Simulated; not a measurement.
**GeH4OS: density, localisation and related maps**

Input

```
crystal:
  periodic: [false, false, false]
  atoms:
    - {symbol: Ge, position_ang: [-1.485955, -1.369413, -1.211961]}
    - {symbol: O, position_ang: [-3.193325, -1.864424, -1.126004]}
    - {symbol: S, position_ang: [-1.123036, -0.043217, -2.962673]}
    - {symbol: H, position_ang: [-3.791130, -1.116183, -1.231570]}
    - {symbol: H, position_ang: [-1.083441, -0.601212, 0.056211]}
    - {symbol: H, position_ang: [-0.736540, -2.683647, -1.411148]}
    - {symbol: H, position_ang: [-1.150178, 1.079044, -2.225269]}
basis:
  gaussian:
    orbitals: def2-TZVPD
magnetization:
  spin_polarized: false
hamiltonian:
  xc: pbe0
output:
  forces: true
  orbitals: {seedname: orbitals}
```

Launched as:

```sh
dft run input.yaml --threads 2 --pin off --max-ram 4350MiB --events-out events.jsonl --progress --plain --runs-dir runs
```

Geometry: r2SCAN-D4/def2-TZVP.

The calculation used isolated molecule in a Gaussian basis; Kohn-Sham density functional theory, functional PBE0.

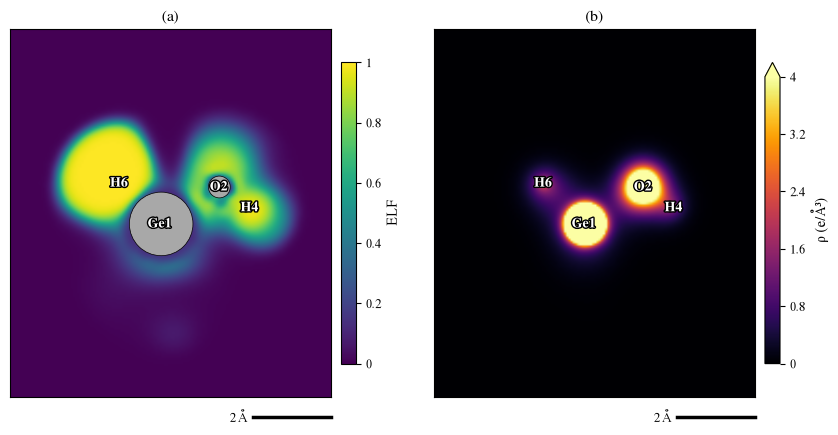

Figure 1. (a) electron localisation function; (b) total electron density on the plane of atoms O2, Ge1 and H6. Grey discs cover the atomic cores in the ELF map.

**What do the fields say about this system?**

The section cuts through Ge, O and H sites. Ge–O (1.78 Å): ρ is about 1 e/Å³ halfway; the ELF peaks at about 0.85 in the valence shell of O, 0.6 Å from its nucleus, and is about 0.35 at the midpoint. O–H (0.96 Å): ρ at the midpoint is about 3.7 e/Å³; the ELF climbs to about 1 towards the hydrogen, as it does in any bond to H: a covalent bond by its length. Ge–H (1.53 Å): ρ is about 1.1 e/Å³ halfway; the ELF climbs to about 1 towards the hydrogen. The ELF also peaks beside O2, away from the bonds: lone-pair regions.

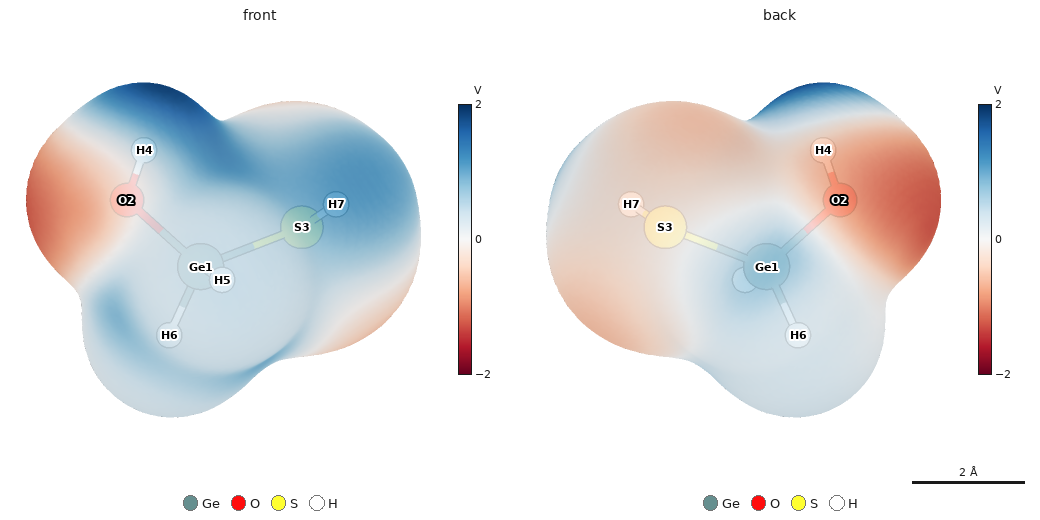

Figure 2. The electrostatic potential painted on the density surface at 0.001 e/bohr³, seen from the front and from behind; the colour scale runs from red (negative) to blue (positive).

**Which sites attract a positive test charge, and which a negative one?**

A positive charge is drawn to the negative regions and a negative charge to the positive ones. The most negative region (about −1.2 V) lies over O2, the most positive (about +1.8 V) over H4. O2 is a likely acceptor of a hydrogen bond.

**What dipole moment does the calculation give?**

Its dipole moment is 1.70 D.

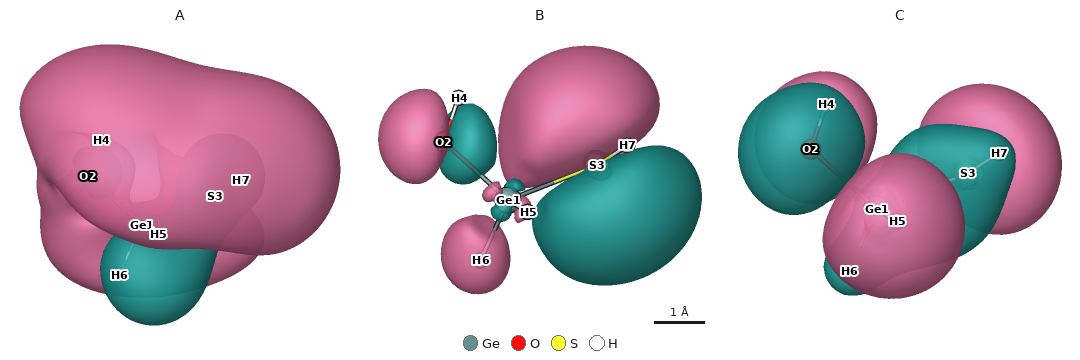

Figure 3. Three frontier orbitals at ±0.04 Å⁻³ᐟ² (teal and pink are the two phases), in no order.

**Which picture is the HOMO−1, the HOMO and the LUMO?**

C is the HOMO−1 (−8.61 eV). It lies mainly on O2 (about 40 %), S3 (about 25 %), Ge1 (about 15 %) and H5 (about 15 %). B is the HOMO (−7.68 eV). It lies mainly on S3 (about 80 %) and Ge1 (about 10 %); largely a lone pair of S3. A is the LUMO (−0.36 eV). It lies mainly on Ge1 (about 30 %), S3 (about 20 %), H7 (about 20 %), H4 (about 15 %) and H5 (about 5 %).

**What is the HOMO–LUMO gap?**

7.32 eV between the orbital energies.

Time and hardware: the run behind this (7 atoms in its input) took 4.2 s of wall time on 2 threads of Intel Xeon Platinum 8259CL (Skylake/Cascade Lake). The host was shared with other jobs. The program was a development build.
